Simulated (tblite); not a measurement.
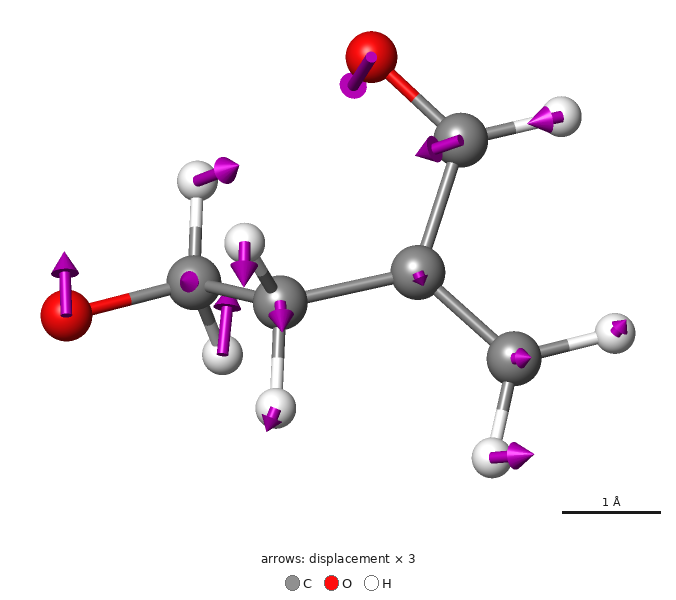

A relaxation of C5H7O2 (multiplicity 2). The starting structure is drawn; purple arrows show the displacements, magnified 3 times. The two geometries are superimposed by the best rigid fit.

A ball-and-stick model, seen at a tilt.

Method: tblite 0.8.0, GFN2-xTB geometry optimisation, gas phase. 

Question: What did the optimiser do to the structure, and how much energy did it gain?

Answer: The atom that moves furthest after the best rigid fit is an O atom (0.37 Å). Largest moves by element: O 0.37 Å, H 0.25 Å, C 0.19 Å. Some distances before and after: C–O 1.397 → 1.297 Å, C–O 1.259 → 1.208 Å, C–H 1.098 → 1.136 Å, C–C 1.521 → 1.555 Å. Bond angles that change, for instance: H–C–H 113.5° → 102.0°, C–C–O 115.6° → 125.4°, C–C–O 108.0° → 116.7°. The energy falls by 58.5 kJ/mol in 69 geometry steps. The run took 0.25 s on 1 thread of Arm Neoverse V2 (shared host).
